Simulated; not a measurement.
# States layer by layer in F/Mo(110)

The density of states of F/Mo(110), projected onto the atoms of each layer (PBE, 6 × 6 k-points in the plane). Symbols along the top name the layers, the dashed line is the Fermi level. The brightest or darkest 1 % of values share one colour.

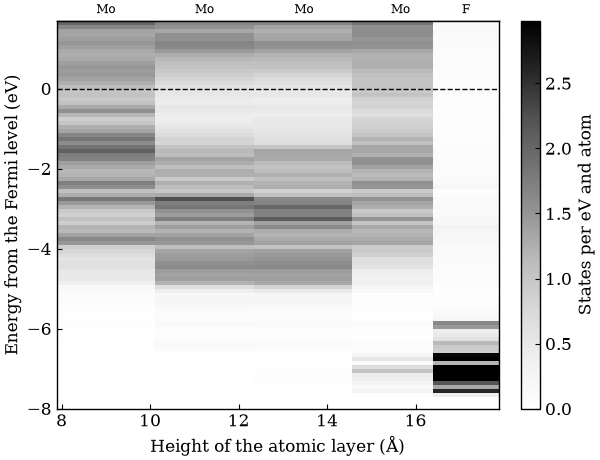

The filled F states in this window gather around −7.0 eV: 81 % of them lie within 0.75 eV of it. Within 1 eV of the Fermi level the Mo layer at 9.0 Å has the most states, 1.23 per eV and atom, and the F layer at 17.1 Å the fewest, 0.08. There is one F atom to 14.0 Å² of surface. F sits on the upper face alone, in hollows; whether it would rather sit elsewhere isn't told here. The lower face is bare. Only some of the empty bands were computed, so the map stops below the last of them and may lack states near its top.

The run (relaxation of atoms and DOS, PBE, Mo8F, 18 atoms, k-mesh 6×6×1, cutoff 420 eV) took 6.6 min on 4 threads of Arm Neoverse V1, shared host.
